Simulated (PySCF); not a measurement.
**Run report: AsBr3 (charge +1), geometry relaxation**

System: AsBr3 (arsenous tribromide), charge +1, multiplicity 2.
Method: HF/3-21G, UHF (PySCF 2.14.0).

The atoms were displaced at random from an optimised geometry. The geometry is that of the parent species in another charge or spin state.

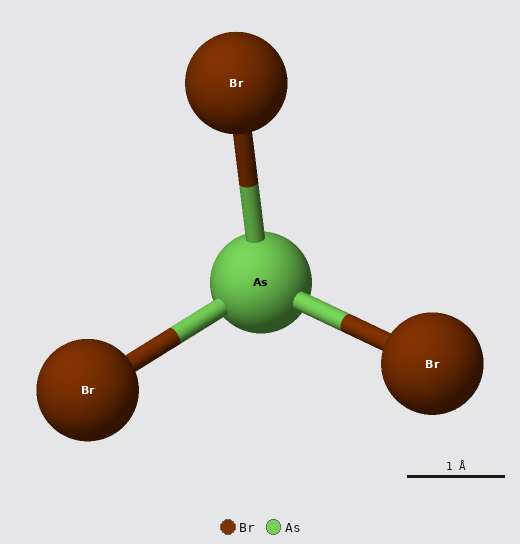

**Figure 1.** The structure as given in the input (ball-and-stick view, seen on its broad side).

### Input file (calc.py)
```python
import numpy
from pyscf import gto, symm
from pyscf.hessian import thermo
from pyscf.geomopt.geometric_solver import kernel as optimise

mol = gto.Mole()
mol.atom = 'Br 0.742790 0.536512 1.869384; As -0.759150 -0.158347 0.274646; Br 0.399402 -1.896538 -0.770507; Br -0.414664 1.519892 -1.335664'
mol.spin = 1
mol.basis = '3-21g'
mol.max_memory = 1860
mol.verbose = 3
mol.charge = 1
mol.build()

mf = mol.UHF()
mf.conv_tol = 1e-10
mf = mf.newton()
converged, mol_eq = optimise(mf, maxsteps=80)
print('converged:', converged)
print(mol_eq.tostring())

mf.reset(mol_eq)
mol = mol_eq
mf.kernel()
energy = mf.e_tot
print('E(%s) = %.9f' % ('HF', energy))
hess = mf.Hessian().kernel()
modes = thermo.harmonic_analysis(mol, hess)
print('frequencies (1/cm)', numpy.round(modes['freq_wavenumber'], 1))
symm.geom.TOLERANCE = 1e-3  # for the symmetry number
th = thermo.thermo(mf, modes['freq_au'], 298.15, 101325)
thermo.dump_thermo(mol, th)
```

Launched with:
```bash
OMP_NUM_THREADS=1 python calc.py
```

### Output
```
#|     Arguments passed to driver run_optimizer():      |#
customengine              <pyscf.geomopt.geometric_solver.PySCFEngine object>
maxiter                   80
----------------------------------------------------------
Custom engine selected.
Bonds will be generated from interatomic distances less than 1.20 times sum of covalent radii
12 internal coordinates being used (instead of 12 Cartesians)
Internal coordinate system (atoms numbered from 1):
Distance 1-2
Distance 2-3
Distance 2-4
Angle 1-2-3
Angle 1-2-4
Angle 3-2-4
Translation-X 1-4
Translation-Y 1-4
Translation-Z 1-4
Rotation-A 1-4
Rotation-B 1-4
Rotation-C 1-4
<class 'geometric.internal.Distance'> : 3
<class 'geometric.internal.Angle'> : 3
<class 'geometric.internal.TranslationX'> : 1
<class 'geometric.internal.TranslationY'> : 1
<class 'geometric.internal.TranslationZ'> : 1
<class 'geometric.internal.RotationA'> : 1
<class 'geometric.internal.RotationB'> : 1
<class 'geometric.internal.RotationC'> : 1
> ===== Optimization Info: ====
> Job type: Energy minimization
> Maximum number of optimization cycles: 80
> Initial / maximum trust radius (Angstrom): 0.100 / 0.300
> Convergence Criteria:
> Will converge when all 5 criteria are reached:
>  |Delta-E| < 1.00e-06
>  RMS-Grad  < 3.00e-04
>  Max-Grad  < 4.50e-04
>  RMS-Disp  < 1.20e-03
>  Max-Disp  < 1.80e-03
> === End Optimization Info ===

Geometry optimization cycle 1
Cartesian coordinates (Angstrom)
 Atom        New coordinates             dX        dY        dZ
  Br   0.742790   0.536512   1.869384    0.000000  0.000000  0.000000
  As  -0.759150  -0.158347   0.274646    0.000000  0.000000 -0.000000
  Br   0.399402  -1.896538  -0.770507   -0.000000  0.000000  0.000000
  Br  -0.414664   1.519892  -1.335664    0.000000  0.000000  0.000000

WARN: Mole.unit (angstrom) is changed to Bohr

WARN: HOMO -0.370632356011102 >= LUMO -0.370632356011102

converged SCF energy = -9903.25894766039  <S^2> = 0.80623349  2S+1 = 2.0554644
--------------- SecondOrderUHF_Scanner gradients ---------------
         x                y                z
0 Br    -0.0122785941    -0.0071908901    -0.0317576149
1 As     0.0035586897    -0.0008644693     0.0104690591
2 Br    -0.0018765728     0.0252300318     0.0069781939
3 Br     0.0105964772    -0.0171746724     0.0143103619
----------------------------------------------
cycle 1: E = -9903.25894766  dE = -9903.26  norm(grad) = 0.0513307
Step    0 : Gradient = 2.567e-02/3.480e-02 (rms/max) Energy = -9903.2589476604
Hessian Eigenvalues: 5.00000e-02 5.00000e-02 5.00000e-02 ... 2.50000e-01 2.50000e-01 2.50000e-01

Geometry optimization cycle 2
Cartesian coordinates (Angstrom)
 Atom        New coordinates             dX        dY        dZ
  Br   0.739658   0.541409   1.973321   -0.003132  0.004897  0.103937
  As  -0.668059  -0.134757   0.235531    0.091091  0.023590 -0.039115
  Br   0.379479  -1.993912  -0.780815   -0.019923 -0.097374 -0.010308
  Br  -0.482699   1.588778  -1.390178   -0.068035  0.068886 -0.054514
converged SCF energy = -9903.27091541896  <S^2> = 0.8080637  2S+1 = 2.0572445
--------------- SecondOrderUHF_Scanner gradients ---------------
         x                y                z
0 Br    -0.0047981234    -0.0030654021    -0.0150521540
1 As    -0.0013873436    -0.0016785356     0.0084662012
2 Br     0.0004655729     0.0106523482     0.0021552510
3 Br     0.0057198941    -0.0059084105     0.0044307019
----------------------------------------------
cycle 2: E = -9903.27091542  dE = -0.0119678  norm(grad) = 0.0232593
Step    1 : Displace = 1.043e-01/1.111e-01 (rms/max) Trust = 1.000e-01 (=) Grad = 1.163e-02/1.609e-02 (rms/max) E (change) = -9903.2709154190 (-1.197e-02) Quality = 0.923
Hessian Eigenvalues: 5.00000e-02 5.00000e-02 5.00000e-02 ... 2.49514e-01 2.50000e-01 2.68249e-01

Geometry optimization cycle 3
Cartesian coordinates (Angstrom)
 Atom        New coordinates             dX        dY        dZ
  Br   0.723441   0.547608   2.075841   -0.016217  0.006199  0.102520
  As  -0.541950  -0.104681   0.180603    0.126109  0.030076 -0.054928
  Br   0.344971  -2.085553  -0.788176   -0.034508 -0.091642 -0.007361
  Br  -0.558084   1.644145  -1.430410   -0.075385  0.055366 -0.040232
converged SCF energy = -9903.27521300529  <S^2> = 0.80399111  2S+1 = 2.0532814
--------------- SecondOrderUHF_Scanner gradients ---------------
         x                y                z
0 Br    -0.0014693242    -0.0004791177    -0.0025982588
1 As     0.0015103870     0.0000010144     0.0013665962
2 Br    -0.0005252617     0.0017083976     0.0002789025
3 Br     0.0004841988    -0.0012302943     0.0009527601
----------------------------------------------
cycle 3: E = -9903.27521301  dE = -0.00429759  norm(grad) = 0.00438365
Step    2 : Displace = 1.125e-01/1.408e-01 (rms/max) Trust = 1.414e-01 (+) Grad = 2.192e-03/3.023e-03 (rms/max) E (change) = -9903.2752130053 (-4.298e-03) Quality = 1.105
Hessian Eigenvalues: 5.00000e-02 5.00000e-02 5.00000e-02 ... 2.38112e-01 2.50163e-01 2.54451e-01

Geometry optimization cycle 4
Cartesian coordinates (Angstrom)
 Atom        New coordinates             dX        dY        dZ
  Br   0.724896   0.545940   2.086300    0.001455 -0.001668  0.010459
  As  -0.534847  -0.101503   0.174313    0.007103  0.003178 -0.006290
  Br   0.344237  -2.095156  -0.786441   -0.000734 -0.009603  0.001735
  Br  -0.565908   1.652237  -1.436313   -0.007824  0.008092 -0.005903
converged SCF energy = -9903.2752820755  <S^2> = 0.80533604  2S+1 = 2.054591
--------------- SecondOrderUHF_Scanner gradients ---------------
         x                y                z
0 Br    -0.0005645035    -0.0000819666    -0.0006445712
1 As     0.0008713090     0.0000371310     0.0003047156
2 Br    -0.0003183603     0.0004329868     0.0000336726
3 Br     0.0000115548    -0.0003881512     0.0003061830
----------------------------------------------
cycle 4: E = -9903.27528208  dE = -6.90702e-05  norm(grad) = 0.00145903
Step    3 : Displace = 1.086e-02/1.258e-02 (rms/max) Trust = 2.000e-01 (+) Grad = 7.295e-04/9.238e-04 (rms/max) E (change) = -9903.2752820755 (-6.907e-05) Quality = 1.189
Hessian Eigenvalues: 5.00000e-02 5.00000e-02 5.00000e-02 ... 2.30158e-01 2.50056e-01 2.92683e-01

Geometry optimization cycle 5
Cartesian coordinates (Angstrom)
 Atom        New coordinates             dX        dY        dZ
  Br   0.727317   0.544038   2.087163    0.002421 -0.001902  0.000863
  As  -0.538586  -0.101078   0.173401   -0.003739  0.000425 -0.000912
  Br   0.346349  -2.096348  -0.784460    0.002112 -0.001192  0.001982
  Br  -0.566702   1.654906  -1.438245   -0.000793  0.002669 -0.001933
converged SCF energy = -9903.27529052176  <S^2> = 0.80646522  2S+1 = 2.0556899
--------------- SecondOrderUHF_Scanner gradients ---------------
         x                y                z
0 Br    -0.0000524770     0.0000442067    -0.0000112338
1 As     0.0000953315    -0.0000416385     0.0000676778
2 Br    -0.0000465824     0.0000104554    -0.0000538293
3 Br     0.0000037279    -0.0000130235    -0.0000026147
----------------------------------------------
cycle 5: E = -9903.27529052  dE = -8.44626e-06  norm(grad) = 0.000160011
Step    4 : Displace = 3.404e-03/3.917e-03 (rms/max) Trust = 2.828e-01 (+) Grad = 8.001e-05/1.241e-04 (rms/max) E (change) = -9903.2752905218 (-8.446e-06) Quality = 1.110
Hessian Eigenvalues: 5.00000e-02 5.00000e-02 5.00000e-02 ... 2.25407e-01 2.49926e-01 2.85531e-01

Geometry optimization cycle 6
Cartesian coordinates (Angstrom)
 Atom        New coordinates             dX        dY        dZ
  Br   0.727768   0.543210   2.086804    0.000452 -0.000829 -0.000359
  As  -0.539432  -0.100847   0.173125   -0.000846  0.000231 -0.000276
  Br   0.346915  -2.096246  -0.783569    0.000566  0.000102  0.000890
  Br  -0.566873   1.655402  -1.438501   -0.000172  0.000496 -0.000256
converged SCF energy = -9903.27529080726  <S^2> = 0.80657671  2S+1 = 2.0557983
--------------- SecondOrderUHF_Scanner gradients ---------------
         x                y                z
0 Br     0.0000071866     0.0000292428     0.0000272276
1 As    -0.0000090593    -0.0000288818     0.0000216213
2 Br    -0.0000044085    -0.0000135095    -0.0000309139
3 Br     0.0000062811     0.0000131485    -0.0000179350
----------------------------------------------
cycle 6: E = -9903.27529081  dE = -2.85496e-07  norm(grad) = 6.87274e-05
```

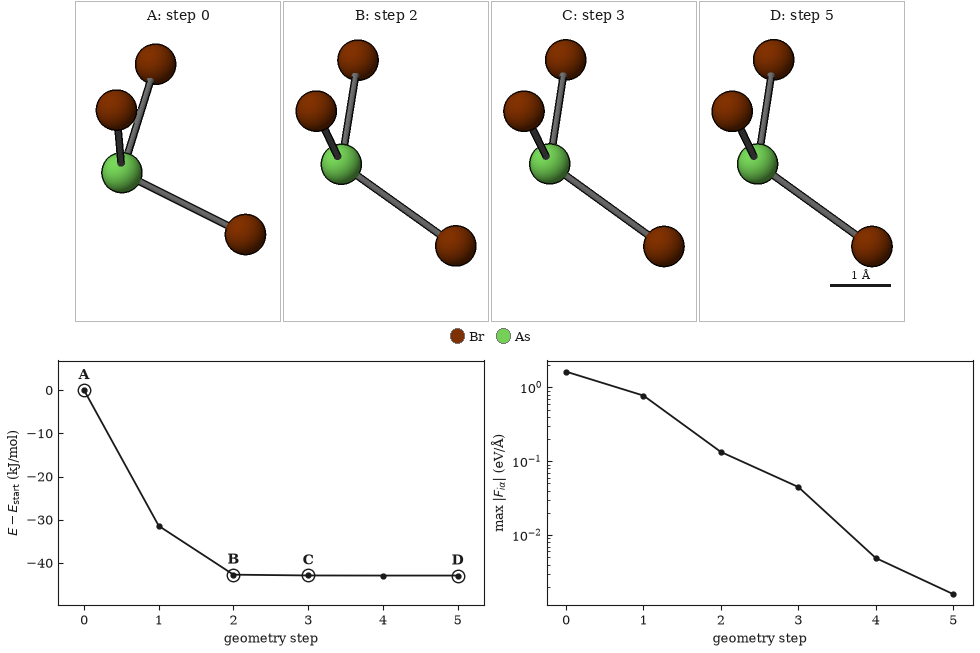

**Figure 2.** Frames of the relaxation (ball-and-stick view, seen at a tilt) above the curves, on which the letters mark them (steps are counted from 0).

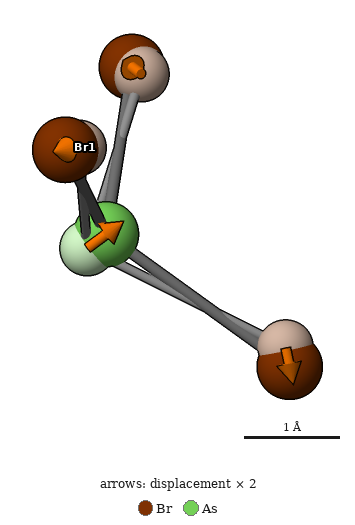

**Figure 3.** Start (faint) and end (solid) with the displacements as orange arrows, magnified 2 times (ball-and-stick view, seen at a tilt). The two geometries are laid on each other by the best rigid fit. The largest move after the best rigid fit is that of As2, 0.25 Å. Largest moves by element: As 0.25 Å, Br 0.23 Å. Among the contacts that change: Br1–As2 2.298 → 2.384 Å, As2–Br3 2.336 → 2.384 Å, As2–Br4 2.351 → 2.384 Å. Among the angles that change: Br1–As2–Br4 99.4° → 110.5°, Br1–As2–Br3 102.2° → 110.5°. After 5 geometry steps the energy has fallen by 42.9 kJ/mol. The largest force component goes from 1.6 to 0.0016 eV/Å. (Atoms are counted from 1 in the order of the input.)

```
Step    5 : Displace = 9.107e-04/1.062e-03 (rms/max) Trust = 3.000e-01 (+) Grad = 3.436e-05/4.060e-05 (rms/max) E (change) = -9903.2752908073 (-2.855e-07) Quality = 1.234
Hessian Eigenvalues: 5.00000e-02 5.00000e-02 5.00000e-02 ... 2.25407e-01 2.49926e-01 2.85531e-01
Converged! =D

converged: True
Br          0.72776845        0.54320954        2.08680377
As         -0.53943214       -0.10084669        0.17312548
Br          0.34691490       -2.09624564       -0.78356922
Br         -0.56687322        1.65540180       -1.43850103

WARN: HOMO -0.346993291989935 >= LUMO -0.346993291989935

converged SCF energy = -9903.27529080722  <S^2> = 0.8065852  2S+1 = 2.0558066
E(HF) = -9903.275290807
frequencies (1/cm) [ 83.7  83.8 110.4 221.  288.7 288.8]
temperature 298.1500 [K]
pressure 101325.00 [Pa]
Rotational constants [GHz] 0.78337 0.78265 0.41222
Symmetry number 1
Zero-point energy (ZPE) 0.00245 [Eh]   6438.714 [J/mol]
                           tot       elec      trans        rot        vib
Entropy [J/mol/K]       384.129      5.763    180.476    131.880     66.010
Cv [J/mol/K]             71.218      0.000     12.472     12.472     46.275
Cp [J/mol/K]             79.532      0.000     20.786     12.472     46.275
Internal energy [J/mol]                      3718.434   3718.434  16007.536
Internal energy [Eh]   -9903.26636  -9903.27529
Enthalpy [J/mol]                             6197.391   3718.434  16007.536
Enthalpy [Eh]          -9903.26542
Gibbs free energy [J/mol]                  -47611.412 -35601.629  -3673.320
Gibbs free energy [Eh] -9903.30904
```

### Trajectory as extended XYZ (Å, eV, eV/Å), 6 frames, from step=0 to step=5
```
4
Properties=species:S:1:pos:R:3:forces:R:3 step=0 energy=-269481.40432
Br    0.7428    0.5365    1.8694    0.6314   0.3698   1.6330
As   -0.7591   -0.1583    0.2746   -0.1830   0.0445  -0.5383
Br    0.3994   -1.8965   -0.7705    0.0965  -1.2974  -0.3588
Br   -0.4147    1.5199   -1.3357   -0.5449   0.8832  -0.7359
4
Properties=species:S:1:pos:R:3:forces:R:3 step=1 energy=-269481.72998
Br    0.7397    0.5414    1.9733    0.2467   0.1576   0.7740
As   -0.6681   -0.1348    0.2355    0.0713   0.0863  -0.4354
Br    0.3795   -1.9939   -0.7808   -0.0239  -0.5478  -0.1108
Br   -0.4827    1.5888   -1.3902   -0.2941   0.3038  -0.2278
4
Properties=species:S:1:pos:R:3:forces:R:3 step=2 energy=-269481.84692
Br    0.7234    0.5476    2.0758    0.0756   0.0246   0.1336
As   -0.5420   -0.1047    0.1806   -0.0777  -0.0001  -0.0703
Br    0.3450   -2.0856   -0.7882    0.0270  -0.0878  -0.0143
Br   -0.5581    1.6441   -1.4304   -0.0249   0.0633  -0.0490
4
Properties=species:S:1:pos:R:3:forces:R:3 step=3 energy=-269481.84880
Br    0.7249    0.5459    2.0863    0.0290   0.0042   0.0331
As   -0.5348   -0.1015    0.1743   -0.0448  -0.0019  -0.0157
Br    0.3442   -2.0952   -0.7864    0.0164  -0.0223  -0.0017
Br   -0.5659    1.6522   -1.4363   -0.0006   0.0200  -0.0157
4
Properties=species:S:1:pos:R:3:forces:R:3 step=4 energy=-269481.84903
Br    0.7273    0.5440    2.0872    0.0027  -0.0023   0.0006
As   -0.5386   -0.1011    0.1734   -0.0049   0.0021  -0.0035
Br    0.3463   -2.0963   -0.7845    0.0024  -0.0005   0.0028
Br   -0.5667    1.6549   -1.4382   -0.0002   0.0007   0.0001
4
Properties=species:S:1:pos:R:3:forces:R:3 step=5 energy=-269481.84904
Br    0.7278    0.5432    2.0868   -0.0004  -0.0015  -0.0014
As   -0.5394   -0.1008    0.1731    0.0005   0.0015  -0.0011
Br    0.3469   -2.0962   -0.7836    0.0002   0.0007   0.0016
Br   -0.5669    1.6554   -1.4385   -0.0003  -0.0007   0.0009
```

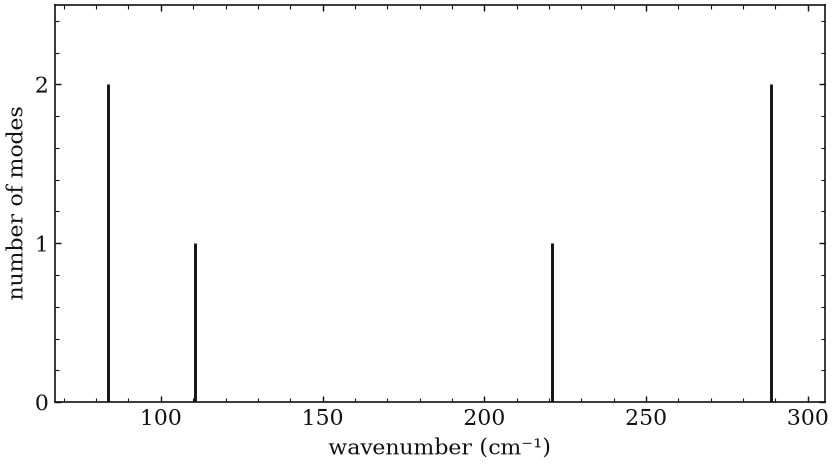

**Figure 4.** Harmonic vibrational wavenumbers from the force constants; neighbouring modes closer than 3 cm⁻¹ are counted in one stick. 6 modes from 84 to 289 cm⁻¹, none imaginary.

### Results in brief

```json
{"quantity": "outcome", "value": "converged"}
{"quantity": "total energy", "value": "−9903.275291 hartree"}
{"quantity": "basis functions", "value": "88"}
{"quantity": "⟨S²⟩", "value": "0.807"}
{"quantity": "zero-point energy", "value": "0.002452 hartree"}
{"quantity": "wavenumbers, lowest and highest", "value": "84 and 289 cm⁻¹"}
{"quantity": "hardware", "value": "1 thread of Arm Neoverse V1, 24 GiB of memory available, shared host"}
{"quantity": "wall time", "value": "2 min"}
{"quantity": "peak memory", "value": "0.22 GiB"}
```

The record of the run, not the program, notes: dipole of an ion depends on the origin; symmetry number missed.
